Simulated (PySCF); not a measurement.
Atomic calculation, with input and output: Sn

Sn, configuration 1s2 2s2 2p6 3s2 3p6 3d10 4s2 4p6 4d10 5s2 5p2, multiplicity 3. Computed at this level: unrestricted revPBE, aug-cc-pwCVTZ-DK3 plus 1 even-tempered diffuse shell per l, spin-free X2C-1e, Gaussian nucleus (PySCF).

**Input file**
```python
from pyscf import gto, scf, dft, mp, cc
import basis_set_exchange as bse
mol = gto.M(atom="Sn 0 0 0", charge=0, spin=2, symmetry="D2h",
            basis=gto.basis.parse(bse.get_basis("aug-cc-pwCVTZ-DK3", elements=["Sn"], fmt="nwchem", augment_diffuse=1)),
            nucmod="G")
mf = dft.UKS(mol, xc="PBE_R,PBE").sfx2c1e()
mf.irrep_nelec = {'Ag': (9, 9), 'B1g': (2, 2), 'B2g': (2, 2), 'B3g': (2, 2), 'B1u': (4, 3), 'B2u': (4, 3), 'B3u': (3, 3)}
mf.kernel()
```

The script is an equivalent of what the driver set up; the driver started from orbitals of its own, so the log can be shorter than this script's would be, and it computed the properties (radii, ⟨L²⟩, response) afterwards. It held the occupations shell by shell, which the script's counts by irreducible representation don't always enforce.

**Log (extracts)**
```
damping factor = 0
level_shift factor = 0
DIIS = <class 'pyscf.scf.diis.CDIIS'>
diis_start_cycle = 1
diis_space = 10
diis_damp = 0
SCF conv_tol = 1e-09
SCF conv_tol_grad = None
number electrons alpha = 26  beta = 24
XC functionals = PBE_R,PBE
    Y. Zhang and W. Yang.,  Phys. Rev. Lett. 80, 890 (1998)
    J. P. Perdew, K. Burke, and M. Ernzerhof.,  Phys. Rev. Lett. 77, 3865 (1996)
    J. P. Perdew, K. Burke, and M. Ernzerhof.,  Phys. Rev. Lett. 78, 1396 (1997)
cycle= 1 E= -6176.12609311524  delta_E= -0.0192  |g|= 0.0574  |ddm|= 0.561
cycle= 2 E= -6176.12624675154  delta_E= -0.000154  |g|= 0.0184  |ddm|= 0.0918
cycle= 3 E= -6176.12626462981  delta_E= -1.79e-05  |g|= 0.00427  |ddm|= 0.0163
cycle= 4 E= -6176.12626656596  delta_E= -1.94e-06  |g|= 0.000902  |ddm|= 0.00387
cycle= 5 E= -6176.12626675999  delta_E= -1.94e-07  |g|= 0.000104  |ddm|= 0.0015
cycle= 6 E= -6176.1262667646  delta_E= -4.61e-09  |g|= 8.54e-06  |ddm|= 0.000319
cycle= 7 E= -6176.12626676464  delta_E= -3.82e-11  |g|= 5.3e-07  |ddm|= 3e-05
converged SCF energy = -6176.12626676464  <S^2> = 2.0023435  2S+1 = 3.0015619
```

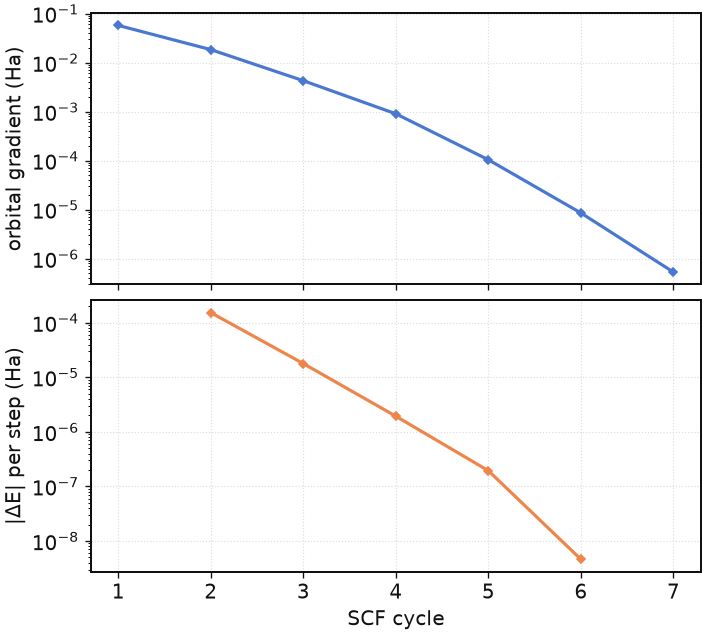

Figure 1. Convergence: orbital gradient and change of the energy from step to step (the smallest changes aren't drawn) against the SCF cycle. The residual falls at every step. It goes from 0.057 to 5.3×10⁻⁷ in 7 steps.

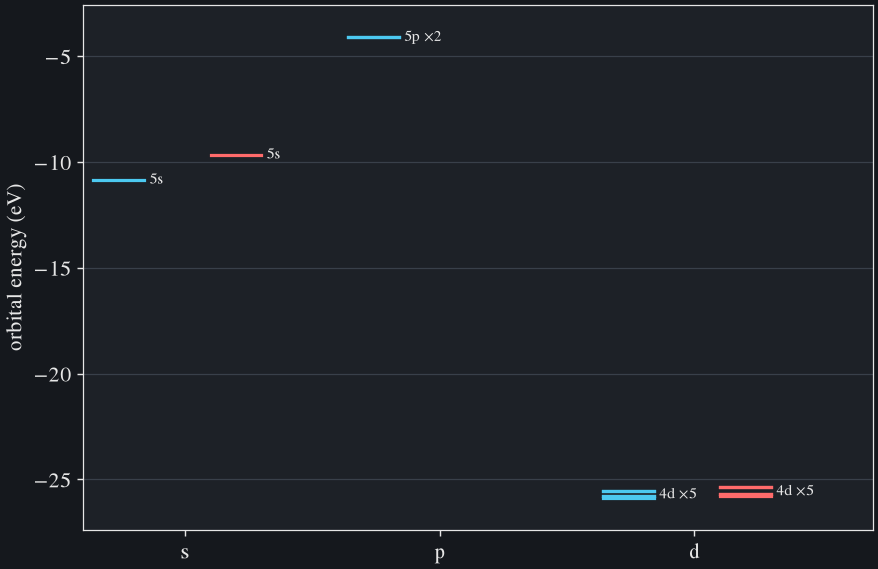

Figure 2. Orbital energies of the mean field, from the top down to −25.9 eV, by angular momentum, α spin at the left of each column and β at the right; ×n counts the orbitals under one label. The highest filled orbital is 5p α at −4.10 eV, the lowest empty one p α at −3.94 eV.

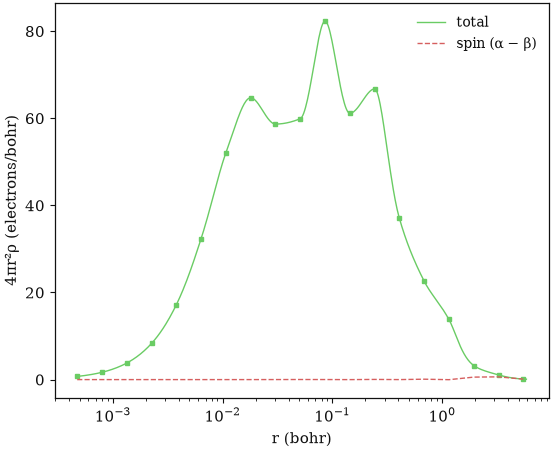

Figure 3. Spherically averaged radial density 4πr²ρ of the mean field and its spin part; markers are the stored points, which are sparse, and the line is a monotone interpolation between them. The largest stored value is 82.3 electrons/bohr at r = 0.086 bohr. Root-mean-square radii of the shells: 3p 0.364, 4s 0.871, 4p 0.947, 4d 1.20, 5s 2.56, 5p 3.47 bohr.

**Summary**

- outcome: converged
- total energy: −6176.1263 hartree
- ⟨S²⟩: 2.002
- ⟨L²⟩: 2.01
- SCF iterations: 7
- hardware: 1 CPU thread, shared host
- CPU time: 4.1 s (integrals apart)

**Notes**

Radii and densities are those of the two-component orbitals, without the picture-change correction, so the innermost s shells come out slightly too small (about 1 % for 1s near Z = 40, more for heavier atoms).
